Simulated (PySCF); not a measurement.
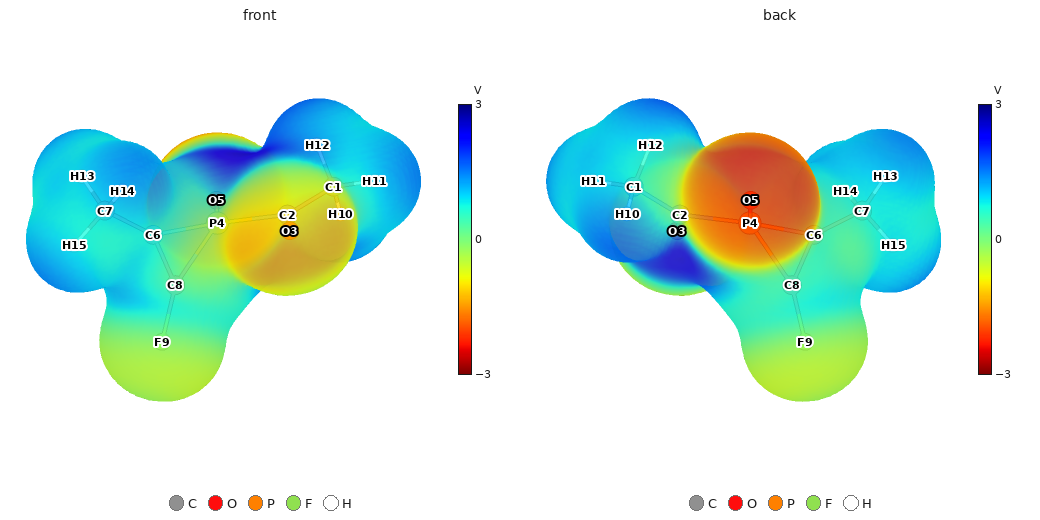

Figure. C5H6FO2P. The electrostatic potential painted on the density surface at 0.004 e/bohr³, seen from the front and from behind; red is negative and blue positive.

Geometry: GFN2-xTB.

These are results of PBE0/pcSseg-1, SCF density, gas phase, non-relativistic in PySCF, not measurements.

Input file:

```
{"job": {"kind": "nmr", "xc": "PBE0", "basis": "pcSseg-1"}, "charge": 0, "multiplicity": 1}
C      2.808875     0.121317    -0.329130
C      1.558765    -0.121841     0.426375
O      1.390920    -0.210142     1.602518
P      0.102032    -0.292113    -0.752058
O      0.365682    -0.121092    -2.185868
C     -1.509844    -0.060998     0.088538
C     -2.579453     0.834052     0.556733
C     -1.178752    -1.348452    -0.036139
F     -1.723496    -2.529884     0.214013
H      2.961512    -0.708881    -1.021078
H      3.666126     0.234827     0.330462
H      2.671733     1.012372    -0.943596
H     -2.864307     1.524495    -0.236524
H     -2.226369     1.422684     1.403205
H     -3.447838     0.251647     0.860636
```

Command:

```sh
OMP_NUM_THREADS=1 python probes_run.py task.json out
```

> Describe the electrostatic potential map.

The most negative region (about −2.1 V, or −48 kcal/mol for a unit charge) lies over O5, the most positive (about +2.4 V, or +55 kcal/mol for a unit charge) over C2 and P4. O5 is a likely acceptor of a hydrogen bond.

The PBE0/pcSseg-1 NMR shielding run behind this (15 atoms in its input) took 38 s of wall time on one thread of Intel Xeon Platinum 8488C, with a peak memory of 0.83 GiB. The host was shared with other jobs, which can slow a run.
